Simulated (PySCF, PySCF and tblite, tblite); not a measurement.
# C₄H₇ClOS: a path driven as rotation about a bond, and NMR exchange, part 2 of 2

PySCF and tblite. Atoms count from 0. The steps go on from the part before.

## Step 9: Kinetics and line shapes

What the job is given:

```
{"job": {"smiles": "COC(=S)C(C)Cl", "charge": 0, "mult": 1, "motion": "rotation", "what": "ester", "atoms": [2, 1], "drives": [{"terms": [["t", [3, 2, 1, 0], 0.5], ["t", [4, 2, 1, 0], 0.5]], "by": 180, "n": 12}], "study": "path", "level": {"kind": "nmr", "xc": "PBE0", "basis": "pcSseg-1", "solvent": "cyclohexane"}, "fields": [300, 360, 700], "first": 3, "seed": 932, "kind": "path"}, "charge": 0, "multiplicity": 1}
C      2.569945     0.158910    -0.446577
O      1.247814     0.284283    -0.934894
C      0.255945    -0.106554    -0.150247
S      0.452494    -0.670746     1.363416
C     -1.081102     0.008460    -0.830334
C     -2.251871     0.126176     0.120257
Cl    -1.247508    -1.494910    -1.818315
H      3.221271     0.521451    -1.237791
H      2.792870    -0.885179    -0.213077
H      2.697692     0.754016     0.461417
H     -1.049177     0.828779    -1.552218
H     -2.261178    -0.712761     0.811476
H     -3.185152     0.140200    -0.435600
H     -2.162721     1.047402     0.692368
```

The program printed:

```text
stationary points (kcal/mol above the start)
  n  kind          group   xTB      DFT    lowest mode
  0  minimum      C1       0.00     0.00      32.3
  1  saddle       C1      12.92    14.23    -160.2
  2  minimum      C1       5.22     7.87      63.0

GFN2-xTB energies: T/K, barrier G, reaction G (kcal/mol), k forward, k back (1/s)
 150.00    12.44     5.31   2.33e-06        127
 200.00    12.52     5.36     0.0869    6.2e+04
 250.00    12.61     5.40       49.1   2.57e+06
 298.15    12.71     5.44   2.98e+03   2.87e+07
 350.00    12.83     5.47   7.06e+04   1.84e+08
 400.00    12.96     5.50   6.91e+05   7.03e+08
 500.00    13.24     5.56    1.7e+07   4.59e+09

PBE0/pcSseg-1 + D3(BJ), IEF-PCM cyclohexane energies: T/K, barrier G, reaction G (kcal/mol), k forward, k back (1/s)
 150.00    13.75     7.97   2.87e-08   1.16e+04
 200.00    13.83     8.01    0.00321   1.83e+06
 250.00    13.92     8.05       3.51   3.86e+07
 298.15    14.02     8.09        326   2.78e+08
 350.00    14.15     8.13   1.07e+04   1.28e+09
 400.00    14.27     8.16   1.33e+05   3.82e+09
 500.00    14.55     8.22   4.56e+06   1.78e+10
```

Barriers by level (kcal/mol; entropies in cal/(mol K)). Zero-point and thermal terms come from xTB in every row. ΔG‡ leaves symmetry out; the rate counts one path; effective ΔG‡, where given, is the barrier that would give that rate by Eyring's equation alone:

| level | ΔE‡ | with zero-point | ΔH‡ | ΔS‡ | ΔG‡ (298 K) | ΔE of reaction | k at 298 K (1/s) | effective ΔG‡ |
| --- | --- | --- | --- | --- | --- | --- | --- | --- |
| GFN2-xTB | 12.92 | 12.32 | 11.98 | -2.5 | 12.71 | 5.22 | 3e+03 | 12.71 |
| PBE0/pcSseg-1 + D3(BJ), IEF-PCM cyclohexane | 14.23 | 13.64 | 13.29 | -2.5 | 14.02 | 7.87 | 3.3e+02 | 14.02 |

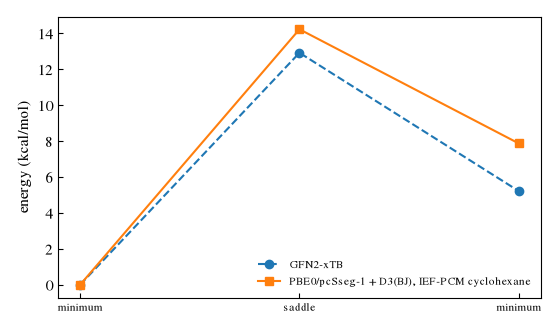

The xTB stationary points, at both levels.

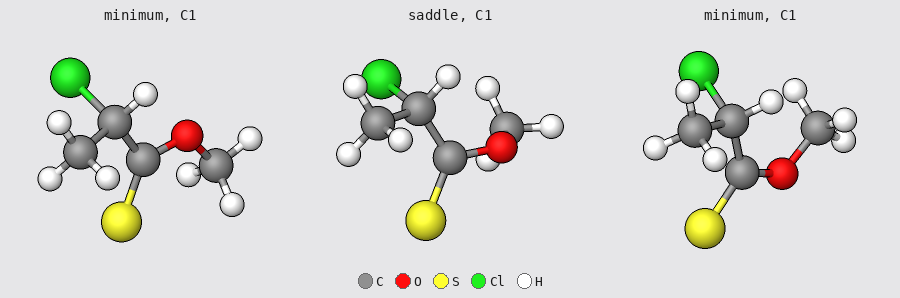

The stationary points in order.

Sites that the driver pairs across this motion, and where their lines would merge (no couplings; faster rotations or exchange between molecules can average them sooner):

| nucleus | sites: shielding (ppm) | proton frequency (MHz) | spread (Hz) | coalescence (K) | lines at 298 K |
| --- | --- | --- | --- | --- | --- |
| 17O | O1: 53.3; O1 (end): 84.8 | 700 | 2988 | not given | – |
| 13C | C4: 125.5; C4 (end): 130.8 | 700 | 936 | not given | – |
| 13C | C0: 125.2; C0 (end): 129.2 | 700 | 705 | not given | – |
| 13C | C2: -45.0; C2 (end): -42.0 | 700 | 535 | not given | – |
| 13C | C5: 160.2; C5 (end): 158.5 | 700 | 296 | not given | – |
| 1H | H10: 27.17; H10 (end): 27.28 | 700 | 79 | not given | – |
| 1H | H7, H8, H9: 27.31; H7, H8, H9 (end): 27.24 | 700 | 48 | not given | – |
| 1H | H11, H12, H13: 29.90; H11, H12, H13 (end): 29.85 | 700 | 35 | not given | – |

A dash: the driver gave no coalescence for this row (it judged the minor form too scarce).

Rows that set an atom against itself at the end compare its shielding in the two forms.

Lines of quadrupolar nuclei are broad, so their coalescence could hardly be seen.

## Step 10: Shieldings, start: PBE0/pcSseg-1 in cyclohexane

What the job is given:

```
{"job": {"kind": "nmr", "xc": "PBE0", "basis": "pcSseg-1", "solvent": "cyclohexane", "grid": 0, "pop": false}, "charge": 0, "multiplicity": 1}
C      2.569945     0.158910    -0.446577
O      1.247814     0.284283    -0.934894
C      0.255945    -0.106554    -0.150247
S      0.452494    -0.670746     1.363416
C     -1.081102     0.008460    -0.830334
C     -2.251871     0.126176     0.120257
Cl    -1.247508    -1.494910    -1.818315
H      3.221271     0.521451    -1.237791
H      2.792870    -0.885179    -0.213077
H      2.697692     0.754016     0.461417
H     -1.049177     0.828779    -1.552218
H     -2.261178    -0.712761     0.811476
H     -3.185152     0.140200    -0.435600
H     -2.162721     1.047402     0.692368
```

The program printed:

```text
final grid: 13024 points
cycle   1  E = -1089.4964283978  dE =  9.095e-01  |g| = 5.637e-01  |ddm| = 3.373e+00
cycle   2  E = -1089.3967573721  dE =  9.967e-02  |g| = 8.961e-01  |ddm| = 1.171e+00
cycle   3  E = -1089.5660392930  dE = -1.693e-01  |g| = 1.085e-01  |ddm| = 7.823e-01
cycle   4  E = -1089.5682883626  dE = -2.249e-03  |g| = 5.622e-02  |ddm| = 1.583e-01
cycle   5  E = -1089.5689731493  dE = -6.848e-04  |g| = 2.141e-02  |ddm| = 6.722e-02
cycle   6  E = -1089.5690663497  dE = -9.320e-05  |g| = 3.403e-03  |ddm| = 1.993e-02
cycle   7  E = -1089.5690687702  dE = -2.421e-06  |g| = 1.012e-03  |ddm| = 3.655e-03
cycle   8  E = -1089.5690689846  dE = -2.144e-07  |g| = 1.628e-04  |ddm| = 1.098e-03
cycle   9  E = -1089.5690689903  dE = -5.656e-09  |g| = 7.774e-05  |ddm| = 2.575e-04
cycle  10  E = -1089.5690689916  dE = -1.388e-09  |g| = 2.172e-05  |ddm| = 8.856e-05
cycle  11  E = -1089.5690689918  dE = -1.226e-10  |g| = 3.432e-06  |ddm| = 2.548e-05
converged SCF energy = -1089.5690689918

GIAO shielding tensors (ppm)
atom      isotropic    diamagn.    paramagn.     s11        s22        s33       span
  0 C      125.499     244.825    -119.325     96.691    110.839    168.969     72.278
  1 O       53.146     399.354    -346.208   -229.880    129.078    260.239    490.120
  2 C      -45.011     257.583    -302.594   -211.732      4.657     72.041    283.773
  3 S       83.982    1059.294    -975.312   -498.693    -30.145    780.783   1279.476
  4 C      125.629     245.863    -120.234    107.813    130.548    138.528     30.715
  5 C      160.441     246.775     -86.334    145.009    156.013    180.301     35.292
  6 Cl     698.276    1146.744    -448.468    474.159    566.648   1054.021    579.862
  7 H       27.171      27.395      -0.225     23.226     25.933     32.354      9.128
  8 H       27.381      28.429      -1.048     23.701     25.170     33.271      9.570
  9 H       27.295      28.701      -1.406     23.196     25.337     33.351     10.155
 10 H       27.134      30.093      -2.960     23.916     25.438     32.046      8.130
 11 H       29.212      29.217      -0.005     25.498     29.156     32.981      7.483
 12 H       30.037      27.937       2.100     25.501     28.080     36.530     11.030
 13 H       30.348      29.298       1.050     26.139     27.291     37.614     11.475
```

Run time: 31 s. Hardware: 1 thread of Intel Xeon at 2.50GHz, shared host; peak memory 0.88 GiB.

In short: HOMO -6.86 eV, LUMO -1.87 eV; dipole 2.69 D.

The input is unsound on purpose (integration grid far too coarse), so these values are not to be used.

## Step 11: Single-point energy, saddle of leg 1: PBE0/pcSseg-1 in cyclohexane

What the job is given:

```
{"job": {"kind": "sp", "xc": "PBE0", "basis": "pcSseg-1", "solvent": "cyclohexane", "grid": 0, "pop": false}, "charge": 0, "multiplicity": 1}
C      2.376426     0.016298    -0.417784
O      1.367575     0.891921     0.071599
C      0.261362     0.347971     0.622421
S      0.138820     0.176661     2.228855
C     -0.845849    -0.018983    -0.328251
C     -2.233647     0.055827     0.269444
Cl    -0.510738    -1.726446    -0.841309
H      3.192829     0.660214    -0.736202
H      2.012550    -0.573758    -1.262705
H      2.717882    -0.651414     0.378246
H     -0.758285     0.582206    -1.237624
H     -2.297369    -0.568979     1.156782
H     -2.972800    -0.275866    -0.455024
H     -2.448755     1.084348     0.551552
```

The program printed:

```text
final grid: 13024 points
cycle   1  E = -1089.4610508652  dE =  8.819e-01  |g| = 6.235e-01  |ddm| = 3.393e+00
cycle   2  E = -1089.3218535917  dE =  1.392e-01  |g| = 1.034e+00  |ddm| = 1.281e+00
cycle   3  E = -1089.5413322447  dE = -2.195e-01  |g| = 1.323e-01  |ddm| = 8.875e-01
cycle   4  E = -1089.5446248731  dE = -3.293e-03  |g| = 7.139e-02  |ddm| = 1.942e-01
cycle   5  E = -1089.5458325107  dE = -1.208e-03  |g| = 1.887e-02  |ddm| = 8.143e-02
cycle   6  E = -1089.5459052483  dE = -7.274e-05  |g| = 3.358e-03  |ddm| = 1.907e-02
cycle   7  E = -1089.5459076849  dE = -2.437e-06  |g| = 1.039e-03  |ddm| = 3.724e-03
cycle   8  E = -1089.5459079105  dE = -2.256e-07  |g| = 2.291e-04  |ddm| = 1.189e-03
cycle   9  E = -1089.5459079215  dE = -1.092e-08  |g| = 1.106e-04  |ddm| = 3.313e-04
cycle  10  E = -1089.5459079244  dE = -2.898e-09  |g| = 2.377e-05  |ddm| = 1.194e-04
cycle  11  E = -1089.5459079245  dE = -1.442e-10  |g| = 4.124e-06  |ddm| = 3.169e-05
converged SCF energy = -1089.5459079245
```

Wall time 11 s (1 thread of Intel Xeon at 2.50GHz, shared host); peak memory 0.56 GiB.

This run: HOMO -6.92 eV, LUMO -2.48 eV; dipole 2.22 D.

The input is unsound on purpose (integration grid far too coarse), so these values are not to be used.

## Step 12: Shieldings, end: PBE0/pcSseg-1 in cyclohexane

What the job is given:

```
{"job": {"kind": "nmr", "xc": "PBE0", "basis": "pcSseg-1", "solvent": "cyclohexane", "grid": 0, "pop": false}, "charge": 0, "multiplicity": 1}
C      2.160717     0.157085    -0.918204
O      1.587414     0.506210     0.329456
C      0.296359     0.355987     0.593257
S     -0.222364     0.828578     2.062508
C     -0.633738    -0.234042    -0.431895
C     -2.100775    -0.033875    -0.117857
Cl    -0.278820    -2.014821    -0.487887
H      3.229910     0.320181    -0.795561
H      1.786116     0.801447    -1.718268
H      1.972848    -0.888836    -1.167085
H     -0.395179     0.141378    -1.431424
H     -2.339125    -0.443372     0.860115
H     -2.712591    -0.522485    -0.871750
H     -2.327063     1.030019    -0.108238
```

The program printed:

```text
final grid: 13024 points
cycle   1  E = -1089.4698927444  dE =  9.140e-01  |g| = 6.070e-01  |ddm| = 3.392e+00
cycle   2  E = -1089.3341646379  dE =  1.357e-01  |g| = 1.002e+00  |ddm| = 1.363e+00
cycle   3  E = -1089.5505633393  dE = -2.164e-01  |g| = 1.275e-01  |ddm| = 9.334e-01
cycle   4  E = -1089.5535727388  dE = -3.009e-03  |g| = 6.889e-02  |ddm| = 1.876e-01
cycle   5  E = -1089.5546236681  dE = -1.051e-03  |g| = 2.221e-02  |ddm| = 7.871e-02
cycle   6  E = -1089.5547232984  dE = -9.963e-05  |g| = 3.523e-03  |ddm| = 2.081e-02
cycle   7  E = -1089.5547259696  dE = -2.671e-06  |g| = 1.063e-03  |ddm| = 3.902e-03
cycle   8  E = -1089.5547262095  dE = -2.399e-07  |g| = 1.959e-04  |ddm| = 1.196e-03
cycle   9  E = -1089.5547262182  dE = -8.725e-09  |g| = 8.865e-05  |ddm| = 3.112e-04
cycle  10  E = -1089.5547262200  dE = -1.803e-09  |g| = 2.212e-05  |ddm| = 9.933e-05
cycle  11  E = -1089.5547262201  dE = -1.198e-10  |g| = 4.706e-06  |ddm| = 2.868e-05
converged SCF energy = -1089.5547262201

GIAO shielding tensors (ppm)
atom      isotropic    diamagn.    paramagn.     s11        s22        s33       span
  0 C      129.330     246.635    -117.305     99.776    107.550    180.664     80.889
  1 O       84.621     395.271    -310.650   -137.399    123.962    267.300    404.699
  2 C      -41.978     256.200    -298.178   -207.774      7.666     74.175    281.949
  3 S       14.653    1057.438   -1042.786   -574.111    -49.377    667.446   1241.557
  4 C      130.773     250.210    -119.436    105.365    132.877    154.078     48.713
  5 C      158.777     245.413     -86.636    142.311    156.720    177.300     34.989
  6 Cl     720.337    1147.803    -427.466    515.426    584.477   1061.107    545.681
  7 H       27.240      27.427      -0.187     23.107     25.678     32.936      9.828
  8 H       27.612      29.341      -1.730     24.281     25.702     32.853      8.572
  9 H       26.809      29.456      -2.647     21.686     28.697     30.044      8.359
 10 H       27.253      31.636      -4.383     23.134     26.784     31.841      8.707
 11 H       29.214      29.028       0.186     25.857     28.606     33.180      7.323
 12 H       30.011      28.081       1.930     25.374     28.250     36.407     11.033
 13 H       30.236      28.798       1.438     25.804     27.365     37.539     11.735
```

Run time: 29 s. Hardware: 1 thread of Intel Xeon at 2.50GHz, shared host; peak memory 0.88 GiB.

Key values: HOMO -6.66 eV, LUMO -2.00 eV; dipole 4.53 D.

The input is unsound on purpose (integration grid far too coarse), so these values are not to be used.

## Step 13: Second level: PBE0/pcSseg-1 + D3(BJ), IEF-PCM cyclohexane

What the job is given:

```
{"job": {"smiles": "COC(=S)C(C)Cl", "charge": 0, "mult": 1, "motion": "rotation", "what": "ester", "atoms": [2, 1], "drives": [{"terms": [["t", [3, 2, 1, 0], 0.5], ["t", [4, 2, 1, 0], 0.5]], "by": 180, "n": 12}], "study": "path", "level": {"kind": "nmr", "xc": "PBE0", "basis": "pcSseg-1", "solvent": "cyclohexane", "bad": "integration grid far too coarse", "grid": 0}, "fields": [300, 360, 700], "first": 3, "seed": 932, "kind": "pathvar"}, "charge": 0, "multiplicity": 1}
C      2.569945     0.158910    -0.446577
O      1.247814     0.284283    -0.934894
C      0.255945    -0.106554    -0.150247
S      0.452494    -0.670746     1.363416
C     -1.081102     0.008460    -0.830334
C     -2.251871     0.126176     0.120257
Cl    -1.247508    -1.494910    -1.818315
H      3.221271     0.521451    -1.237791
H      2.792870    -0.885179    -0.213077
H      2.697692     0.754016     0.461417
H     -1.049177     0.828779    -1.552218
H     -2.261178    -0.712761     0.811476
H     -3.185152     0.140200    -0.435600
H     -2.162721     1.047402     0.692368
```

The program printed:

```text
stationary points (kcal/mol above the start)
  n  kind          group   xTB      DFT    lowest mode
  0  minimum      C1       0.00     0.00      32.3
  1  saddle       C1      12.92    14.30    -160.2
  2  minimum      C1       5.22     8.74      63.0

GFN2-xTB energies: T/K, barrier G, reaction G (kcal/mol), k forward, k back (1/s)
 150.00    12.44     5.31   2.33e-06        127
 200.00    12.52     5.36     0.0869    6.2e+04
 250.00    12.61     5.40       49.1   2.57e+06
 298.15    12.71     5.44   2.98e+03   2.87e+07
 350.00    12.83     5.47   7.06e+04   1.84e+08
 400.00    12.96     5.50   6.91e+05   7.03e+08
 500.00    13.24     5.56    1.7e+07   4.59e+09

PBE0/pcSseg-1 + D3(BJ), IEF-PCM cyclohexane energies: T/K, barrier G, reaction G (kcal/mol), k forward, k back (1/s)
 150.00    13.82     8.84   2.29e-08   1.74e+05
 200.00    13.90     8.89    0.00272   1.39e+07
 250.00    13.99     8.93       3.07   1.96e+08
 298.15    14.09     8.97        291   1.09e+09
 350.00    14.21     9.00   9.74e+03   4.07e+09
 400.00    14.34     9.03   1.22e+05   1.05e+10
 500.00    14.62     9.09   4.26e+06   4.01e+10
```

This level is unsound on purpose: integration grid far too coarse. Its values are not to be used.

Barriers by level (kcal/mol; entropies in cal/(mol K)). Zero-point and thermal terms come from xTB in every row. ΔG‡ leaves symmetry out; the rate counts one path; effective ΔG‡, where given, is the barrier that would give that rate by Eyring's equation alone:

| level | ΔE‡ | with zero-point | ΔH‡ | ΔS‡ | ΔG‡ (298 K) | ΔE of reaction | k at 298 K (1/s) | effective ΔG‡ |
| --- | --- | --- | --- | --- | --- | --- | --- | --- |
| GFN2-xTB | 12.92 | 12.32 | 11.98 | -2.5 | 12.71 | 5.22 | 3e+03 | 12.71 |
| PBE0/pcSseg-1 + D3(BJ), IEF-PCM cyclohexane | 14.30 | 13.70 | 13.36 | -2.5 | 14.09 | 8.74 | 2.9e+02 | 14.09 |

## Step 14: What came out

What follows sums up all 2 parts.

| quantity | value |
| --- | --- |
| barrier (PBE0/pcSseg-1 + D3(BJ), IEF-PCM cyclohexane) | ΔE‡ 14.2, ΔG‡(298 K) 14.0 kcal/mol |
| barrier (GFN2-xTB) | ΔE‡ 12.9 kcal/mol |
| rate at 298 K | 3.3e+02 s⁻¹ |
| end of the path | 7.9 kcal/mol from the start |

**Reading.** The barrier is 14.2 kcal/mol at the DFT level (xTB: 12.9); with thermal terms and the count of paths the DFT value gives a rate of 3.3e+02 s⁻¹ at 298 K. An error of 1.4 kcal/mol changes that rate tenfold.
